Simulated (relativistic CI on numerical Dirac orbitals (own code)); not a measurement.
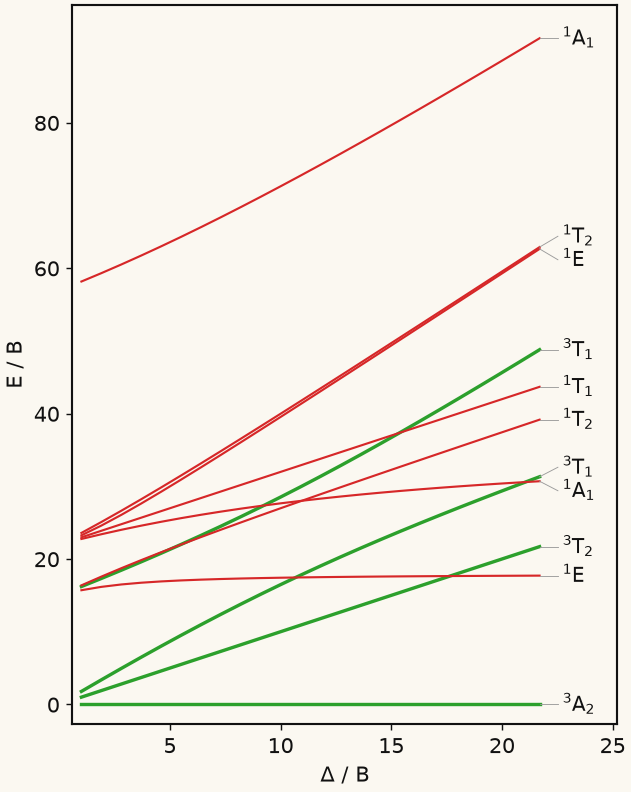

Term energies above the ground term against the cubic field splitting, with B = 1,060 cm⁻¹, C = 5,290 cm⁻¹. Parametric ligand-field model of a d shell (Racah B and C, crystal field, no spin-orbit coupling), computed by exact diagonalisation. Parity subscripts are left off.

Q: Which d count and geometry does this diagram belong to?

A: d² in a tetrahedral field (d⁸ in an octahedral field gives the same diagram). The ground term is ³A₂ over the whole range. At Δ/B = 18.1 the lowest spin-allowed transitions from ³A₂ go to ³T₂ at 19,200 cm⁻¹ (521 nm), ³T₁ at 28,800 cm⁻¹ (348 nm) and ³T₁ at 44,700 cm⁻¹ (224 nm).
